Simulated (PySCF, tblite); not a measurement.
# C6H13BGaN: geometry, infrared bands and NMR shifts

Wanted: the infrared bands and NMR shifts of C6H13BGaN (`C=[C]1B(C)C=C[CH2][Ga@H-]1[NH3+]`), by calculation.

Computed with tblite 0.8.0 and PySCF 2.14.0, with density-fitted response routines of our own, on a single molecule in the gas phase. Atoms are numbered from 0 throughout.

## Step 1: The starting structure

22 atoms, charge 0, multiplicity 1; geometry from: force field or distance geometry start.

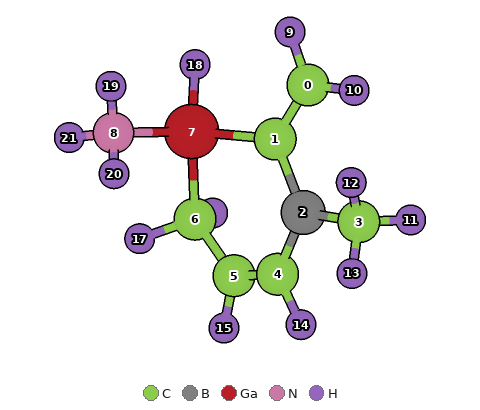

The starting geometry (carbon green, boron grey, gallium red, nitrogen pink, hydrogen purple), atoms numbered; sticks join atoms by distance.

## Step 2: Geometry optimisation with GFN2-xTB

Job settings and geometry (Å):

```
{"job": {"kind": "relax", "xc": "GFN2-xTB", "basis": "xTB"}, "charge": 0, "multiplicity": 1}
C      0.830500     2.169600    -0.580400
C      0.365000     0.951600    -0.366700
B      1.356100    -0.157300     0.071500
C      2.813300     0.262600     0.573700
C      0.920800    -1.629500    -0.000600
C     -0.202400    -2.140400    -0.399000
C     -1.414900    -1.476300    -0.890500
Ga    -1.531900     0.469800    -0.549700
N     -2.381100     0.754700     1.120100
H      0.173800     2.995900    -0.879300
H      1.887300     2.415900    -0.466600
H      3.487400     0.204200    -0.307500
H      2.795000     1.257500     1.058200
H      3.175600    -0.459900     1.354400
H      1.704700    -2.350900     0.327700
H     -0.266300    -3.255200    -0.347000
H     -1.567800    -1.753000    -1.943900
H     -2.249700    -1.935400    -0.275500
H     -2.213500     1.270800    -1.760200
H     -2.457600     1.783900     1.303200
H     -1.883300     0.308100     1.911000
H     -3.351300     0.332700     1.046300
```

Launch:

```sh
OMP_NUM_THREADS=1 python probes_run.py task.json out
```

The driver reads the jobs from task.json and runs them one after another.

Output:

```text
step      E/eV     max force
  0    -671.31448    3.253
  1    -671.63791    2.279
  2    -671.82058    1.261
  3    -671.93783    0.651
  4    -672.03218    0.655
  5    -672.07986    0.502
  6    -672.11311    0.406
  7    -672.13901    0.427
  8    -672.15989    0.349
  9    -672.17375    0.258
 10    -672.18500    0.225
 11    -672.19440    0.195
 12    -672.20133    0.218
 13    -672.20694    0.209
 14    -672.21178    0.167
 15    -672.21589    0.162
 16    -672.21973    0.170
 17    -672.22362    0.145
 18    -672.22707    0.140
 19    -672.22938    0.082
 20    -672.23092    0.095
 21    -672.23261    0.101
 22    -672.23502    0.118
 23    -672.23785    0.128
 24    -672.24012    0.093
 25    -672.24150    0.065
 26    -672.24239    0.061
 27    -672.24331    0.074
 28    -672.24448    0.092
 29    -672.24575    0.086
 30    -672.24704    0.082
 31    -672.24841    0.083
 32    -672.25000    0.113
 33    -672.25188    0.131
 34    -672.25405    0.114
 35    -672.25643    0.090
 36    -672.25898    0.135
 37    -672.26183    0.165
 38    -672.26492    0.168
 39    -672.26799    0.156
 40    -672.27081    0.163
 41    -672.27328    0.138
 42    -672.27549    0.109
 43    -672.27768    0.105
 44    -672.28012    0.113
 45    -672.28327    0.159
 46    -672.28784    0.208
 47    -672.29428    0.221
 48    -672.30122    0.247
 49    -672.29899    0.434
 50    -672.31031    0.193
 51    -672.31385    0.142
 52    -672.31962    0.118
 53    -672.32461    0.194
 54    -672.32939    0.192
 55    -672.33403    0.116
 56    -672.33778    0.109
 57    -672.34060    0.094
 58    -672.34307    0.124
 59    -672.34549    0.132
 60    -672.34780    0.140
 61    -672.35027    0.155
 62    -672.35317    0.141
 63    -672.35695    0.136
 64    -672.35915    0.124
 65    -672.36179    0.119
 66    -672.36407    0.117
 67    -672.36649    0.111
 68    -672.36868    0.187
 69    -672.37072    0.135
 70    -672.37302    0.126
 71    -672.37590    0.116
 72    -672.37724    0.092
 73    -672.37874    0.086
 74    -672.38000    0.084
 75    -672.38184    0.105
 76    -672.38390    0.145
 77    -672.38577    0.123
 78    -672.38712    0.083
 79    -672.38818    0.083
 80    -672.38920    0.084
 81    -672.39034    0.113
 82    -672.39156    0.087
 83    -672.39258    0.058
 84    -672.39329    0.057
 85    -672.39381    0.053
 86    -672.39438    0.056
 87    -672.39514    0.098
 88    -672.39622    0.106
 89    -672.39754    0.088
 90    -672.39888    0.097
 91    -672.40017    0.096
 92    -672.40154    0.105
 93    -672.40317    0.115
 94    -672.40515    0.133
 95    -672.40715    0.112
 96    -672.40913    0.163
 97    -672.41092    0.106
 98    -672.41409    0.213
 99    -672.41703    0.139
100    -672.42002    0.128
101    -672.42177    0.176
102    -672.42320    0.120
103    -672.42546    0.078
104    -672.42789    0.096
105    -672.43074    0.149
106    -672.43274    0.160
107    -672.43563    0.211
108    -672.43867    0.108
109    -672.44252    0.105
110    -672.44466    0.118
111    -672.44651    0.117
112    -672.44833    0.093
113    -672.45050    0.102
114    -672.45250    0.145
115    -672.45349    0.125
116    -672.45428    0.099
117    -672.45473    0.046
118    -672.45522    0.040
119    -672.45560    0.069
120    -672.45613    0.083
121    -672.45656    0.061
122    -672.45700    0.038
123    -672.45743    0.051
124    -672.45788    0.058
125    -672.45829    0.061
126    -672.45864    0.057
127    -672.45898    0.047
128    -672.45932    0.047
129    -672.45968    0.058
130    -672.46006    0.056
131    -672.46044    0.041
132    -672.46084    0.035
133    -672.46126    0.043
134    -672.46169    0.049
135    -672.46216    0.048
136    -672.46269    0.047
137    -672.46324    0.047
138    -672.46376    0.041
139    -672.46428    0.046
140    -672.46491    0.063
141    -672.46572    0.077
142    -672.46660    0.073
143    -672.46733    0.057
144    -672.46785    0.048
145    -672.46829    0.040
146    -672.46877    0.038
147    -672.46924    0.042
148    -672.46968    0.044
149    -672.47007    0.046
150    -672.47043    0.041
151    -672.47079    0.039
152    -672.47121    0.042
153    -672.47168    0.056
154    -672.47221    0.053
155    -672.47266    0.035
156    -672.47300    0.034
157    -672.47324    0.033
158    -672.47346    0.031
159    -672.47366    0.030
160    -672.47389    0.038
161    -672.47414    0.037
162    -672.47443    0.035
163    -672.47468    0.030
164    -672.47494    0.033
165    -672.47523    0.033
166    -672.47551    0.038
167    -672.47574    0.033
168    -672.47593    0.028
169    -672.47609    0.025
170    -672.47626    0.030
171    -672.47643    0.034
172    -672.47659    0.033
173    -672.47673    0.029
174    -672.47684    0.022
175    -672.47694    0.023
176    -672.47706    0.023
177    -672.47721    0.036
178    -672.47742    0.039
179    -672.47768    0.038
180    -672.47796    0.030
181    -672.47824    0.032
182    -672.47848    0.033
183    -672.47866    0.030
184    -672.47880    0.019
185    -672.47888    0.019
186    -672.47895    0.018
187    -672.47901    0.018
188    -672.47907    0.022
189    -672.47914    0.016
190    -672.47921    0.016
191    -672.47928    0.017
192    -672.47938    0.018
193    -672.47948    0.022
194    -672.47959    0.020
195    -672.47968    0.021
196    -672.47975    0.018
197    -672.47983    0.020
198    -672.47993    0.027
199    -672.48007    0.031
200    -672.48024    0.028
201    -672.48042    0.030
202    -672.48059    0.029
203    -672.48074    0.025
204    -672.48085    0.020
205    -672.48092    0.014
206    -672.48098    0.016
207    -672.48102    0.018
208    -672.48108    0.018
209    -672.48114    0.023
210    -672.48121    0.024
211    -672.48128    0.023
212    -672.48137    0.025
213    -672.48146    0.019
214    -672.48153    0.020
215    -672.48159    0.022
216    -672.48164    0.021
217    -672.48169    0.016
218    -672.48173    0.016
219    -672.48176    0.012
220    -672.48177    0.009
```

Relaxation path: (not every step is listed)

```
step  energy from step 0 (eV)  largest force (eV/Å)
   0                   0.0000                3.2533
   1                  -0.3234                2.2786
   2                  -0.5061                1.2606
   3                  -0.6233                0.6510
   4                  -0.7177                0.6553
   5                  -0.7654                0.5020
   6                  -0.7986                0.4056
   7                  -0.8245                0.4269
   8                  -0.8454                0.3488
  28                  -0.9300                0.0916
  48                  -0.9867                0.2475
  68                  -1.0542                0.1866
  88                  -1.0817                0.1058
 108                  -1.1242                0.1083
 128                  -1.1448                0.0471
 148                  -1.1552                0.0440
 168                  -1.1614                0.0279
 188                  -1.1646                0.0219
 208                  -1.1666                0.0185
 215                  -1.1671                0.0221
 216                  -1.1672                0.0214
 217                  -1.1672                0.0158
 218                  -1.1672                0.0156
 219                  -1.1673                0.0124
 220                  -1.1673                0.0095
```

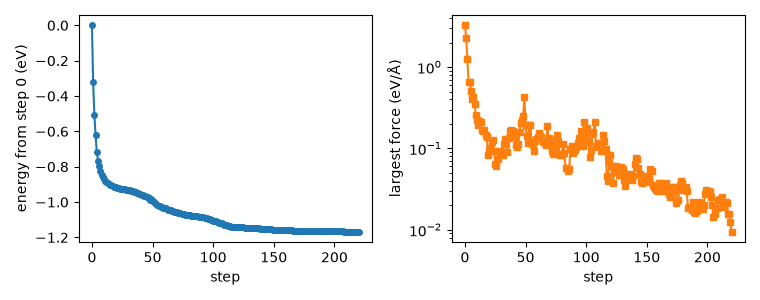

Energy and force, step by step.

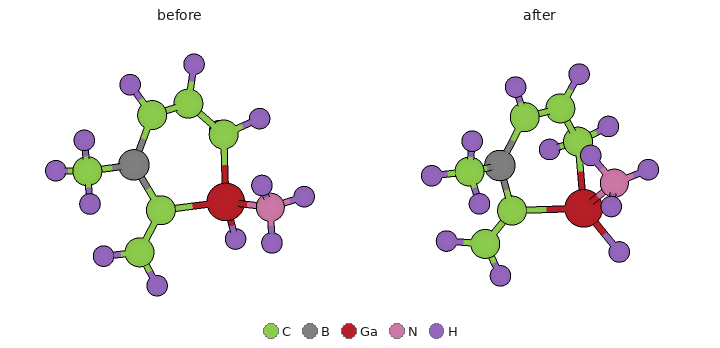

The geometry before (left) and after (right).

Distances of close pairs at the start and the end, largest changes first:

```
  bond  before (Å)  after (Å)  change (Å)
Ga7–N8       1.895      2.219      +0.324
C6–Ga7       1.979      2.094      +0.115
C1–Ga7       1.966      2.045      +0.080
 C4–C5       1.297      1.353      +0.057
N8–H21       1.061      1.018      -0.043
C6–H17       1.134      1.092      -0.042
C3–H13       1.124      1.089      -0.035
N8–H19       1.048      1.017      -0.031
```

The end geometry stands in the next job.

## Step 3: Harmonic vibrations with GFN2-xTB

Job settings and geometry (Å):

```
{"job": {"kind": "ir", "xc": "GFN2-xTB", "basis": "xTB"}, "charge": 0, "multiplicity": 1}
C      0.980669     1.888065    -1.659519
C      0.520663     1.016693    -0.761152
B      1.196581    -0.061761     0.093228
C      2.327928     0.387051     1.123809
C      0.614156    -1.484598     0.202942
C     -0.535524    -1.943417    -0.344056
C     -1.375464    -1.239268    -1.324907
Ga    -1.501056     0.734151    -0.635843
N     -1.755696     0.294070     1.524225
H      0.355867     2.656410    -2.108422
H      2.011619     1.879497    -1.997275
H      3.262515     0.537841     0.584087
H      2.098224     1.340221     1.598852
H      2.524403    -0.341432     1.909080
H      1.118260    -2.184630     0.867453
H     -0.913693    -2.912244    -0.016625
H     -0.822132    -1.083219    -2.258523
H     -2.279281    -1.806236    -1.559452
H     -2.668210     1.808845    -0.821032
H     -1.552239     1.068709     2.151424
H     -0.995729    -0.389865     1.604349
H     -2.622273    -0.145498     1.826507
```

Output:

```text
mode    cm-1     km/mol
  1      44.7      2.22
  2      50.6      1.19
  3      74.9      7.25
  4     101.0     10.18
  5     123.3      8.57
  6     155.4      2.51
  7     160.4      0.20
  8     171.6      0.83
  9     211.6     12.10
 10     242.8      5.68
 11     259.3     24.69
 12     301.2      4.76
 13     341.7     12.33
 14     365.6     24.25
 15     371.6     22.59
 16     439.3     65.33
 17     442.5     61.81
 18     472.5     54.31
 19     493.2     28.95
 20     505.7    222.98
 21     575.8     39.92
 22     649.3     16.73
 23     669.1     20.91
 24     716.7      3.73
 25     753.5     25.73
 26     840.5     83.86
 27     866.8      4.97
 28     887.9     23.05
 29     936.6     17.28
 30    1003.5     38.19
 31    1047.0     15.44
 32    1059.8     32.84
 33    1085.9     35.12
 34    1113.6     85.18
 35    1178.9     80.06
 36    1196.4    246.53
 37    1270.9      9.99
 38    1380.9      8.06
 39    1389.7      6.74
 40    1427.3     75.28
 41    1445.9      7.47
 42    1473.9    103.43
 43    1475.9    328.21
 44    1482.8    455.56
 45    1502.4      0.81
 46    1506.8      2.74
 47    1567.7    195.54
 48    1638.7      4.48
 49    2881.7     21.81
 50    2935.7     23.49
 51    2949.9    112.69
 52    2959.2     51.41
 53    2982.5    115.39
 54    2998.7     26.77
 55    3001.0     76.72
 56    3006.0     96.61
 57    3015.3     31.45
 58    3216.9     42.18
 59    3372.8     22.26
 60    3387.6      9.68
```

Which atoms move in the most intense modes:

```
cm⁻¹  km/mol                                  atoms
 506   223.0                     H18 28 %, H20 21 %
1196   246.5  H20 34 %, H19 25 %, H21 25 %, N8 15 %
1474   103.4           H20 39 %, H21 32 %, H18 14 %
1476   328.2           H18 44 %, H19 23 %, H20 19 %
1483   455.6           H19 32 %, H18 31 %, H21 25 %
1568   195.5                       C5 50 %, C4 41 %
2950   112.7                     H17 43 %, H15 43 %
2982   115.4                               H14 83 %
```

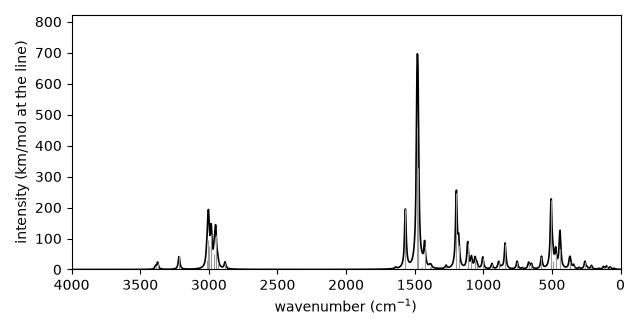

The infrared spectrum from these modes, unscaled. Lines are broadened to a width of 14 cm⁻¹ (Lorentzian).

## Step 4: Shielding tensors: PBE0/pcSseg-1

Settings changed since step 3:

```diff
@@ -1,2 +1,2 @@
-{"job": {"kind": "ir", "xc": "GFN2-xTB", "basis": "xTB"}, "charge": 0, "multiplicity": 1}
+{"job": {"kind": "nmr", "xc": "PBE0", "basis": "pcSseg-1"}, "charge": 0, "multiplicity": 1}
 C      0.980669     1.888065    -1.659519
```

With the program's defaults for keys left out, this is: GIAO PBE0/pcSseg-1 NMR shielding, non-relativistic, gas phase.

Output:

```text
coarse grid: 80936 points
cycle   1  E = -2239.8594622094  dE =  2.839e-01  |g| = 1.100e+00  |ddm| = 4.311e+00
cycle   2  E = -2239.7400120060  dE =  1.195e-01  |g| = 1.339e+00  |ddm| = 1.728e+00
cycle   3  E = -2240.0146255408  dE = -2.746e-01  |g| = 1.699e-01  |ddm| = 1.201e+00
cycle   4  E = -2240.0202326633  dE = -5.607e-03  |g| = 9.453e-02  |ddm| = 2.425e-01
cycle   5  E = -2240.0224465898  dE = -2.214e-03  |g| = 1.515e-02  |ddm| = 8.999e-02
cycle   6  E = -2240.0224980819  dE = -5.149e-05  |g| = 3.811e-03  |ddm| = 1.916e-02
cycle   7  E = -2240.0225014492  dE = -3.367e-06  |g| = 8.962e-04  |ddm| = 4.096e-03
final grid: 172576 points
cycle   8  E = -2240.0225352038  dE = -1.585e-07  |g| = 1.031e-03  |ddm| = 4.169e-03
cycle   9  E = -2240.0225350302  dE =  1.736e-07  |g| = 1.329e-03  |ddm| = 1.897e-03
cycle  10  E = -2240.0225354425  dE = -4.123e-07  |g| = 1.926e-04  |ddm| = 1.073e-03
cycle  11  E = -2240.0225354513  dE = -8.799e-09  |g| = 2.579e-05  |ddm| = 1.747e-04
cycle  12  E = -2240.0225354515  dE = -1.851e-10  |g| = 9.688e-06  |ddm| = 4.276e-05
converged SCF energy = -2240.0225354515

GIAO shielding tensors (ppm)
atom      isotropic    diamagn.    paramagn.     s11        s22        s33       span
  0 C       59.607     251.841    -192.234    -49.816     67.437    161.199    211.015
  1 C       -8.076     267.794    -275.870    -89.413    -60.037    125.221    214.634
  2 B       42.777     189.756    -146.979     -3.730      9.697    122.365    126.095
  3 C      174.957     252.521     -77.564    163.989    171.799    189.083     25.094
  4 C       48.365     258.583    -210.218    -69.072     56.686    157.481    226.553
  5 C       11.185     253.340    -242.155   -119.322      0.981    151.896    271.219
  6 C      151.487     254.197    -102.711    123.651    156.294    174.515     50.864
  7 Ga    1420.031    2639.234   -1219.203   1090.414   1496.873   1672.807    582.393
  8 N      243.995     319.035     -75.041    221.789    246.837    263.359     41.569
  9 H       25.464      30.628      -5.163     21.641     24.259     30.493      8.852
 10 H       25.366      30.777      -5.410     22.032     24.576     29.491      7.459
 11 H       30.838      29.893       0.945     26.694     29.072     36.748     10.054
 12 H       30.959      31.741      -0.781     27.685     30.129     35.064      7.379
 13 H       31.156      31.527      -0.372     27.227     29.632     36.608      9.381
 14 H       25.222      32.967      -7.746     22.139     25.055     28.471      6.332
 15 H       23.749      30.845      -7.096     20.362     23.757     27.128      6.766
 16 H       29.221      31.745      -2.524     25.258     26.826     35.581     10.322
 17 H       29.666      30.887      -1.221     25.535     27.841     35.623     10.088
 18 H       25.756      28.331      -2.575     20.022     20.268     36.978     16.956
 19 H       30.395      31.041      -0.646     24.045     26.128     41.013     16.968
 20 H       27.643      32.386      -4.743     18.657     24.724     39.547     20.890
 21 H       30.539      29.930       0.609     23.920     25.684     42.013     18.093
```

Run time: 68 s. Hardware: 1 thread of Arm Neoverse V2, shared host; peak memory 1.1 GiB.

Shifts follow as δ = σ(reference) − σ, with reference shieldings (ppm) from runs at the same level and on the same kind of geometry: 1H TMS 31.72, 13C TMS 186.9, 15N NH3 267.7, 11B BF3·OEt2 100.1. The references are single molecules in the gas phase, so shifts against H2O, NH3, PH3, H3PO4 or CFCl3 are not on the usual liquid scales and can be off by tens of ppm. Atoms listed in one row are averaged.

```
        atoms                                              environment  σ (ppm)  δ (ppm)
           C1                          fully substituted alkene carbon     -8.1    195.0
           C5                                                alkene CH     11.2    175.7
           C4                                                alkene CH     48.4    138.6
           C0                                     terminal =CH2 carbon     59.6    127.3
           C6                             allylic sp3 CH2 bonded to Ga    151.5     35.4
           C3                                methyl carbon bonded to B    175.0     12.0
          H15                                 hydrogen on an alkene CH    23.75     7.97
          H14                                 hydrogen on an alkene CH    25.22     6.50
          H10                       hydrogen on a terminal =CH2 carbon    25.37     6.35
           H9                       hydrogen on a terminal =CH2 carbon    25.46     6.25
          H18  hydrogen on a Ga bonded to 2 C, N, in a 6-membered ring    25.76     5.96
          H16              hydrogen on an allylic sp3 CH2 bonded to Ga    29.22     2.50
H19, H20, H21           hydrogen on a donor nitrogen of a Lewis adduct    29.53     2.19
          H17              hydrogen on an allylic sp3 CH2 bonded to Ga    29.67     2.05
H11, H12, H13                  hydrogen on a methyl carbon bonded to B    30.98     0.73
           B2                boron bonded to 3 C, in a 6-membered ring     42.8     57.3
          Ga7             Ga bonded to 2 C, N, H, in a 6-membered ring     1420        –
           N8                         donor nitrogen of a Lewis adduct    244.0     23.7
```

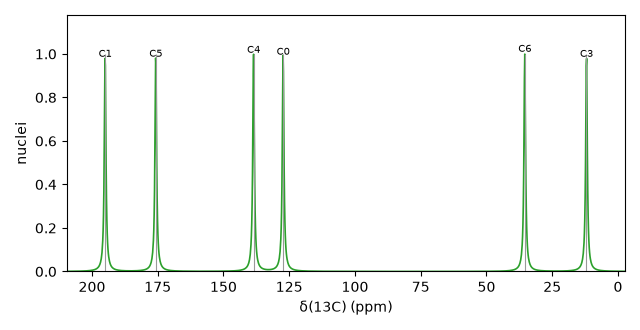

13C lines at the computed shifts, without couplings. Lines are broadened to a width of 0.73 ppm (Lorentzian).

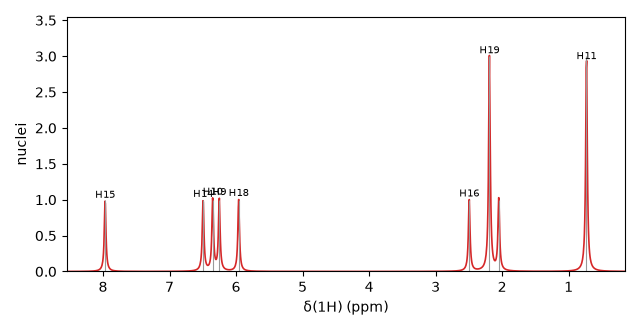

1H lines at the computed shifts, without couplings. Lines are broadened to a width of 0.03 ppm (Lorentzian).

Charges from the same density, by scheme (e):

```
atoms  Mulliken    IAO  Hirshfeld  ESP fit
   C0     -0.13  -0.29      -0.11    -0.31
   C1     -0.74  -0.33      -0.18    -0.54
   B2      0.54   0.19       0.12     0.91
   C3     -0.49  -0.56      -0.20    -0.70
   C4     -0.39  -0.33      -0.15    -0.86
   C5     -0.14  -0.06      -0.01     0.32
   C6     -0.48  -0.54      -0.19    -0.71
  Ga7      0.76   0.56       0.36     0.69
   N8     -0.50  -0.59      -0.18    -0.78
```

IAO charges:

C0 -0.29; C1 -0.33; B2 0.19; C3 -0.56; C4 -0.33; C5 -0.06; C6 -0.54; Ga7 0.56; N8 -0.59; H9 0.13; H10 0.13; H11 0.16; H12 0.15; H13 0.13; H14 0.13; H15 0.14; H16 0.17; H17 0.14; H18 -0.14; H19 0.28; H20 0.28; H21 0.28

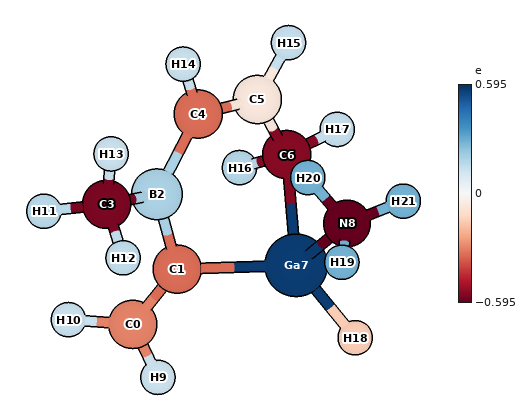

IAO charges, as colours on the atoms.

Mayer bond orders: C0–C1 1.98, C1–B2 0.99, B2–C3 1.02, B2–C4 1.04, C4–C5 1.73, C5–C6 1.10, C6–Ga7 0.73, Ga7–N8 0.30, Ga7–C1 0.69.

Ring of atoms C1, B2, C4, C5, C6, Ga7: NICS(0) 0.0, NICS(1) -2.2, NICS(1)zz -2.5 ppm (means of both faces; NICS(1) differs between them: -3.7 and -0.8).

The two faces differ (NICS(1)zz 1.0 and -6.0 ppm).

## Step 5: Summary of results

| quantity | value |
| --- | --- |
| strongest single infrared mode (GFN2-xTB) | 1483 cm⁻¹, 456 km/mol |
| zero-point energy (GFN2-xTB) | 106.0 kcal/mol |
| 13C shifts against TMS (PBE0/pcSseg-1) | 195.0, 175.7, 138.6, 127.3, 35.4, 12.0 ppm |
| 1H shifts against TMS (PBE0/pcSseg-1, means over atoms taken as alike) | 7.97, 6.50, 6.35, 6.25, 5.96, 2.50, 2.19, 2.05, 0.73 ppm |
| 11B shifts against BF3·OEt2 (PBE0/pcSseg-1) | 57.3 ppm |
| 15N shifts against NH3 (PBE0/pcSseg-1) | 23.7 ppm |
| shieldings of Ga (PBE0/pcSseg-1) | Ga7 1420.0 ppm |

What this shows: The optimisation took 220 steps and gained 1.167 eV; among the close pairs (by a distance rule), Ga7–N8 changed most, from 1.895 to 2.219 Å. No mode is imaginary among the 60: a minimum at this level. The strongest single mode, at 1483 cm⁻¹, is spread over several atoms, H19, H18, H21 among them. GFN2-xTB is a fitted tight-binding method: band positions and strengths are rough. Its intensities can rank the bands wrongly. At PBE0/pcSseg-1: Shielding is most anisotropic at Ga7 (span 582 ppm, paramagnetic term -1219 ppm). Spin-orbit coupling is left out, which matters for shieldings and couplings at and beside the heavy atoms.
